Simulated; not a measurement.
Run report: YbAg, single-point calculation

The run: single-point calculation of YbAg (Pnma, 8 atoms in the cell). Method and program: DFT PBEsol, scalar-relativistic, plane waves, PAW, no spin polarisation.

The structure was built on a prototype by a generator; it need not be a known phase. Figures and captions count atoms from 1; the log counts them from 0 in places.

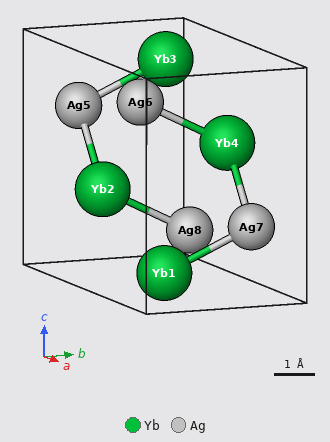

Fig. 1: The input geometry (ball-and-stick view of the cell of the calculation, seen slightly off an axis; atoms are numbered from 1 in the order of the input). An atom can appear more than once, as a periodic image.

**Results in brief**

| quantity | value |
| --- | --- |
| outcome | converged |
| space group (tolerance 0.01 Å) | Pnma (62) |
| electrons treated | 172 |
| free energy | −84787.6120 eV |
| Fermi energy | 12.213 eV |
| gap on the k-point mesh | none (metallic) |
| pressure | 14.10 GPa |
| largest force (length of the vector) | 3.449 eV/Å |
| hardware | 8 threads of Intel Xeon (Granite Rapids), 32 GiB of memory available, shared host |
| wall time | 2.3 s (CPU time 15 s) |
| peak memory | 1.3 GiB |

**The input**
```yaml
crystal:
  lattice:
    - [8.17331676, 0.0, 0.0]
    - [0.0, 4.38190922, 0.0]
    - [0.0, 0.0, 6.02847185]
  atoms:
    - { symbol: Yb, position: [0.82, 0.25, 0.125] }
    - { symbol: Yb, position: [0.32, 0.25, 0.375] }
    - { symbol: Yb, position: [0.18, 0.75, 0.875] }
    - { symbol: Yb, position: [0.68, 0.75, 0.625] }
    - { symbol: Ag, position: [0.125, 0.25, 0.69] }
    - { symbol: Ag, position: [0.625, 0.25, 0.81] }
    - { symbol: Ag, position: [0.875, 0.75, 0.31] }
    - { symbol: Ag, position: [0.375, 0.75, 0.19] }
basis:
  ecutwfc: 420
kpoints:
  mp_grid: { grid: [2, 4, 4] }
hamiltonian:
  xc: pbesol
scf:
  occupations: { method: gaussian, width: 0.1 }
output:
  forces: true
  stress: true
  eigenvalues: true
```

Command:
```bash
dft run input.yaml --threads 8 --pin off --max-ram 14336MiB --backend cpu --events-out ev --progress --plain --runs-dir out
```

**Log**
```
Engine: dft, x86_64-unknown-linux-gnu
Pseudopotentials: kind: paw
Pseudopotential: Yb, paw, valence charge 24, recommended cutoff 420 eV (normal), Yb.paw
Pseudopotential: Ag, paw, valence charge 19, recommended cutoff 420 eV (normal), Ag.paw
Functional definition: PBEsol
  exchange = pbesol_x
  correlation = pbesol_c
Crystal: 8 atoms, lattice volume = 215.908 Å³
Basis set: ecut = 420 eV, 4229 PW (Γ), exchange–correlation on 120×60×90 points (8 copies of the dense FFT grid, shifted against one another)
Bands: 104, of which v1, the nominal top of the filled ones, is band 86 counted from 1 (85 counted from 0)
Symmetry: 8 space group operations
Space group: Pnma (ITA 62), of the structure as read, at distance tolerance 6.0e-5 Å
k-points: 18 of 32
Non-local potential: Yb, projectors of the file, l = 0: 3, l = 1: 2, l = 2: 2, l = 3: 3
Non-local potential: Ag, projectors of the file, l = 0: 3, l = 1: 2, l = 2: 2, l = 3: 1
PAW form: soft (Blöchl's): semilocal exchange-correlation on the pseudo side does not see the compensation charge
PAW frozen core: Yb, regenerated for the run's functional, and the local potential with it (the file was generated under x = pbe(κ = 0.804, μ = 0.2195149727645171), c = pbe(β = 0.06672455060314922))
PAW frozen core: Ag, regenerated for the run's functional, and the local potential with it (the file was generated under x = pbe(κ = 0.804, μ = 0.2195149727645171), c = pbe(β = 0.06672455060314922))
PAW one-centre angular grid: Yb, 590 points (default); XC on 64 Gauss nodes
PAW one-centre angular grid: Ag, 590 points (default); XC on 64 Gauss nodes
Initial density: superposition of atomic densities (neutral atoms: chi_scale 0, normalization atom), corrected by the library's trained network
Initial wavefunctions: pseudopotential atomic-orbital guess
Functional: x = pbesol(κ = 0.804, μ = 0.12345679012345678), c = pbesol(β = 0.046)
SCF iter   1: F=—  HF=-84787.652454 eV  |F-HF|=—  |Δ(HF+E_count)|=         —  Δρ=7.03e-3  dr2=1.08e-1  ethr=1.77e-3  ⟨swp⟩=5.9  Hψ=7704  notcnv=0  defer=40
preconditioner: auto → Kerker (q_TF=auto, 2.627 Å⁻¹)  [metal: Δε(μ)=0.061 eV  Ē_g=9.281 eV  σ=0.100 eV  W_gap=0.31  n_scr=64 (ndim 8)  ℏωp=29.0 eV  f_vac=0.000  D(μ)=9.69/eV (n_scr^D=76)]
SCF iter   2: F=—  HF=-84787.618580 eV  |F-HF|=—  |Δ(HF+E_count)|=   3.39e-2  Δρ=2.82e-3  dr2=2.32e-2  ethr=6.29e-5  ⟨swp⟩=2.0  Hψ=3793  notcnv=0  defer=45
SCF iter   3: F=—  HF=-84787.613247 eV  |F-HF|=—  |Δ(HF+E_count)|=   5.33e-3  Δρ=1.35e-3  dr2=5.92e-3  ethr=1.35e-5  ⟨swp⟩=2.0  Hψ=2277  notcnv=0  defer=45
SCF iter   4: F=—  HF=-84787.612267 eV  |F-HF|=—  |Δ(HF+E_count)|=   9.79e-4  Δρ=4.46e-4  dr2=6.65e-4  ethr=3.44e-6  ⟨swp⟩=2.4  Hψ=2682  notcnv=0  defer=45
SCF iter   5: F=—  HF=-84787.612220 eV  |F-HF|=—  |Δ(HF+E_count)|=   4.72e-5  Δρ=2.15e-4  dr2=1.06e-4  ethr=3.87e-7  ⟨swp⟩=2.2  Hψ=3105  notcnv=0  defer=45
SCF iter   6: F=—  HF=-84787.612186 eV  |F-HF|=—  |Δ(HF+E_count)|=   3.37e-5  Δρ=7.54e-5  dr2=2.51e-5  ethr=6.15e-8  ⟨swp⟩=2.0  Hψ=2775  notcnv=0  defer=45
SCF iter   7: F=—  HF=-84787.612049 eV  |F-HF|=—  |Δ(HF+E_count)|=   1.37e-4  Δρ=2.99e-5  dr2=2.13e-6  ethr=1.46e-8  ⟨swp⟩=2.0  Hψ=3062  notcnv=0  defer=45
SCF iter   8: F=—  HF=-84787.612049 eV  |F-HF|=—  |Δ(HF+E_count)|=   5.16e-7  Δρ=2.14e-5  dr2=1.19e-6  ethr=1.24e-9  ⟨swp⟩=2.0  Hψ=3097  notcnv=0  defer=45
SCF iter   9: F=—  HF=-84787.612048 eV  |F-HF|=—  |Δ(HF+E_count)|=   9.19e-8  Δρ=6.40e-6  dr2=1.34e-7  ethr=6.94e-10  ⟨swp⟩=2.1  Hψ=3000  notcnv=0  defer=45
SCF iter  10: F=-84787.612048 eV  HF=-84787.612048 eV  |F-HF|=1.51e-8  |Δ(HF+E_count)|=   2.84e-9  Δρ=3.82e-6  dr2=2.75e-8  ethr=5.81e-11  ⟨swp⟩=10.8  Hψ=10014  notcnv=0
SCF 1 converged in 10 iterations: F = -84787.612048 eV  dr2 = 2.75e-8
  greatest PAW one-centre occupation: 1.001 electrons in one spin orbital (limit 2), on the Ag atom at site 7 (counted from 0), in its partial waves of l = 0
```

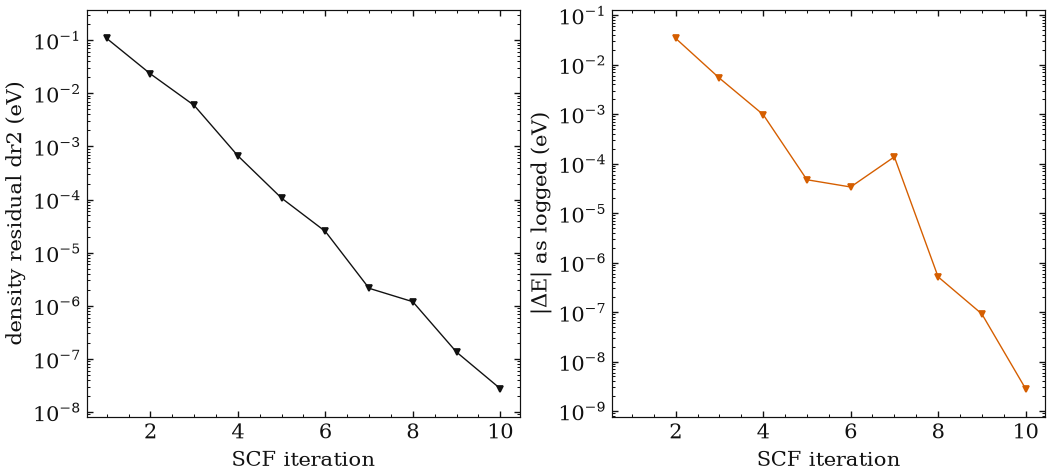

Fig. 2: Convergence of the self-consistent field: density residual dr2 and size of the energy change against the SCF iteration. The residual falls at every step.

```
SCF converged after 10 iterations
Free energy (F): -84787.612048 eV
Harris-Foulkes:  -84787.612048 eV  (|F-HF|=1.51e-8)
Internal energy: -84787.564018 eV  (E = F + TS)
E sigma→0 (E₀):  -84787.588033 eV
Entropy (-TS):   -0.048031 eV (-6.004 meV/atom)
Fermi energy:    12.212735 eV
--- Per-component energies (eV) ---
  E_band       = -1268.217864
  E_kinetic    = 3568.527746
  E_local      = -37615.114209  (includes V_loc(G=0)·N_el)
  E_nonlocal   = 2533.539090
  E_hartree    = 16597.284638
  E_xc         = -1394.186432
  E_vxc        = -1763.409043  (∫ρ·V_xc dr)
  E_paw        = -44282.085422  (= ΣΔE_a)
  E_vpaw       = -1186.318692  (= ΣTr[D̂ρ^β])
  E_aug_tail   = 0.001172  (compensation charges beyond the density's cutoff)
  E_ewald      = -24201.338332
  E_core_change = 5.807732  (= ΣΔE_core)
  E_smearing   = -0.048031  (= −TS)
  E_closure    = 0.000000  (closes the sum)
  Σ components = -84787.612048   (vs F -84787.612048, Δ=0.00e0)
--- Forces (eV/Å), atoms counted from 1 ---
  atom   1  Yb     0.67861841     0.00000000    -0.19472490
  atom   2  Yb     0.67861841     0.00000000     0.19472490
  atom   3  Yb    -0.67861841     0.00000000     0.19472490
  atom   4  Yb    -0.67861841     0.00000000    -0.19472490
  atom   5  Ag    -3.43699046     0.00000000    -0.28858119
  atom   6  Ag    -3.43699046     0.00000000     0.28858119
  atom   7  Ag     3.43699046     0.00000000     0.28858119
  atom   8  Ag     3.43699046     0.00000000    -0.28858119
  max |Σ_I F_I| component: 1.78e-15 eV/Å
--- Stress (GPa, compression-positive) ---
        2.371155       0.000000       0.000000
        0.000000      26.219049       0.000000
        0.000000       0.000000      13.717111
  P = ⅓ Tr σ = 14.1024 GPa (141.024 kbar)
--- Band table (eV; the first three rows and the last of 18) ---
  k-point 0: bands = ["-80.9877", "-80.9877", "-80.9876", "-80.9876", "-44.6222", "-44.6217", "-44.6215", "-44.6211", "-44.5529", "-44.5525", "-44.5480", "-44.5478", "-44.3204", "-44.3197", "-44.3195", "-44.3181", "-39.2690", "-39.2663", "-39.2577", "-39.2564", "-11.9073", "-11.9036", "-11.8339", "-11.8308", "-11.8164", "-11.8100", "-11.7945", "-11.7749", "-11.6705", "-11.6059", "-11.5865", "-11.5634", "5.9531", "6.0048", "6.1073", "6.1650", "6.2526", "6.2661", "6.3606", "6.4061", "6.4159", "6.4537", "6.5774", "6.5935", "6.6139", "6.6166", "6.6435", "6.6492", "6.7799", "6.8047", "6.8277", "6.8417", "6.8511", "8.7711", "9.5061", "10.2034", "11.0523", "11.7658", "11.7987", "11.8159", "11.8455", "11.8495", "11.8613", "11.8708", "11.8727", "11.8767", "11.8812", "11.8851", "11.8998", "11.9044", "11.9064", "11.9155", "11.9179", "11.9219", "11.9230", "11.9338", "11.9415", "11.9439", "11.9505", "11.9549", "11.9594", "11.9696", "11.9712", "11.9812", "11.9830", "12.4925", "12.5550", "12.6285", "13.4166", "13.5552", "13.7135", "13.7423", "14.0142", "14.8991", "14.9411", "15.4841", "15.6586", "16.2423", "16.3746", "16.4406", "16.6718", "16.8676", "17.0916", "17.1015"]
  k-point 1: bands = ["-80.9877", "-80.9877", "-80.9876", "-80.9876", "-44.6221", "-44.6218", "-44.6215", "-44.6212", "-44.5521", "-44.5518", "-44.5487", "-44.5485", "-44.3203", "-44.3198", "-44.3193", "-44.3183", "-39.2673", "-39.2649", "-39.2594", "-39.2578", "-11.8988", "-11.8887", "-11.8434", "-11.8284", "-11.8283", "-11.8048", "-11.8004", "-11.7800", "-11.6608", "-11.6149", "-11.5835", "-11.5674", "5.9985", "6.0135", "6.1238", "6.1950", "6.2070", "6.2370", "6.2969", "6.3411", "6.4497", "6.5505", "6.5999", "6.6082", "6.6277", "6.6308", "6.6732", "6.7166", "6.7623", "6.8292", "6.8411", "6.8768", "6.9126", "9.0370", "9.1344", "9.6012", "11.2639", "11.4491", "11.7876", "11.7921", "11.8267", "11.8474", "11.8530", "11.8560", "11.8706", "11.8740", "11.8744", "11.8834", "11.9025", "11.9028", "11.9040", "11.9101", "11.9196", "11.9232", "11.9250", "11.9314", "11.9418", "11.9421", "11.9476", "11.9481", "11.9583", "11.9672", "11.9693", "11.9706", "11.9900", "12.0202", "12.4784", "13.4970", "13.5737", "13.5758", "13.6680", "14.0535", "14.1727", "14.7849", "15.0386", "15.5010", "15.7244", "15.9001", "15.9905", "16.1754", "16.7849", "16.9255", "17.0083", "17.2802"]
  k-point 2: bands = ["-80.9877", "-80.9877", "-80.9876", "-80.9876", "-44.6220", "-44.6220", "-44.6213", "-44.6213", "-44.5504", "-44.5504", "-44.5502", "-44.5502", "-44.3201", "-44.3201", "-44.3188", "-44.3188", "-39.2633", "-39.2633", "-39.2613", "-39.2613", "-11.8725", "-11.8725", "-11.8577", "-11.8577", "-11.8144", "-11.8144", "-11.7924", "-11.7924", "-11.6376", "-11.6376", "-11.5758", "-11.5758", "6.0569", "6.0569", "6.1331", "6.1331", "6.1775", "6.1775", "6.2908", "6.2908", "6.5190", "6.5190", "6.5936", "6.5936", "6.6138", "6.6138", "6.7475", "6.7475", "6.8373", "6.8373", "6.8642", "6.8642", "7.7493", "7.7493", "9.5510", "9.5510", "11.0317", "11.0317", "11.7864", "11.7864", "11.8397", "11.8397", "11.8564", "11.8564", "11.8615", "11.8615", "11.8728", "11.8728", "11.9046", "11.9046", "11.9116", "11.9116", "11.9231", "11.9231", "11.9234", "11.9234", "11.9430", "11.9430", "11.9443", "11.9443", "11.9660", "11.9660", "11.9698", "11.9698", "11.9749", "11.9749", "12.8927", "12.8927", "13.8806", "13.8806", "13.9905", "13.9905", "14.8950", "14.8950", "15.0543", "15.0543", "15.4463", "15.4463", "16.1446", "16.1446", "16.6015", "16.6015", "17.3062", "17.3062"]
  k-point 17: bands = ["-80.9877", "-80.9877", "-80.9877", "-80.9877", "-44.6274", "-44.6274", "-44.6274", "-44.6274", "-44.5495", "-44.5495", "-44.5495", "-44.5495", "-44.3184", "-44.3184", "-44.3184", "-44.3184", "-39.2554", "-39.2554", "-39.2554", "-39.2554", "-11.8873", "-11.8873", "-11.8873", "-11.8873", "-11.8014", "-11.8014", "-11.8014", "-11.8014", "-11.6021", "-11.6021", "-11.6021", "-11.6021", "5.9728", "5.9728", "5.9728", "5.9728", "6.1936", "6.1936", "6.1936", "6.1936", "6.4630", "6.4630", "6.4630", "6.4630", "6.5911", "6.5911", "6.5911", "6.5911", "6.7033", "6.7033", "6.7033", "6.7033", "9.9576", "9.9576", "9.9576", "9.9576", "11.2597", "11.2597", "11.2597", "11.2597", "11.8353", "11.8353", "11.8353", "11.8353", "11.8800", "11.8800", "11.8800", "11.8800", "11.9054", "11.9054", "11.9054", "11.9054", "11.9216", "11.9216", "11.9216", "11.9216", "11.9362", "11.9362", "11.9362", "11.9362", "11.9560", "11.9560", "11.9560", "11.9560", "12.0065", "12.0065", "12.0065", "12.0065", "13.3409", "13.3409", "13.3409", "13.3409", "14.7954", "14.7954", "14.7954", "14.7954", "16.7890", "16.7890", "16.7890", "16.7890", "17.2279", "17.2279", "17.2279", "17.2279"]
```

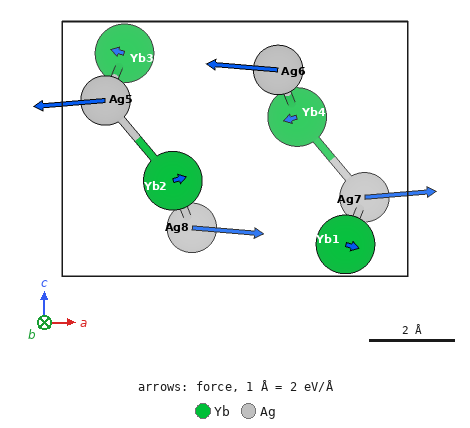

Fig. 3: Forces on the atoms as blue arrows (ball-and-stick view of the cell of the calculation, along the b axis; atoms are numbered from 1 in the order of the input). The largest act on all 4 Ag atoms (3.45 eV/Å). The geometry is not a stationary point of this energy.

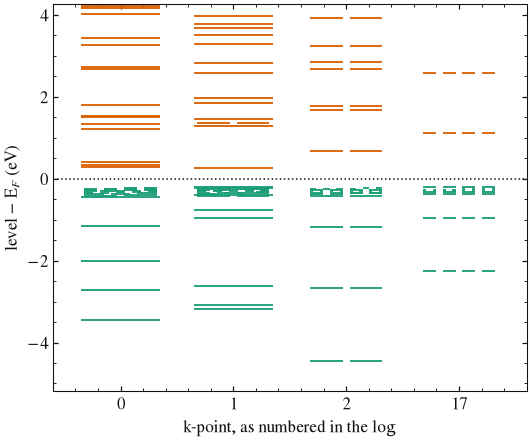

Fig. 4: Kohn–Sham levels near the Fermi level (dotted) at the few k-points that the log prints; levels within 0.02 eV of each other stand side by side. The system is metallic on the full mesh.
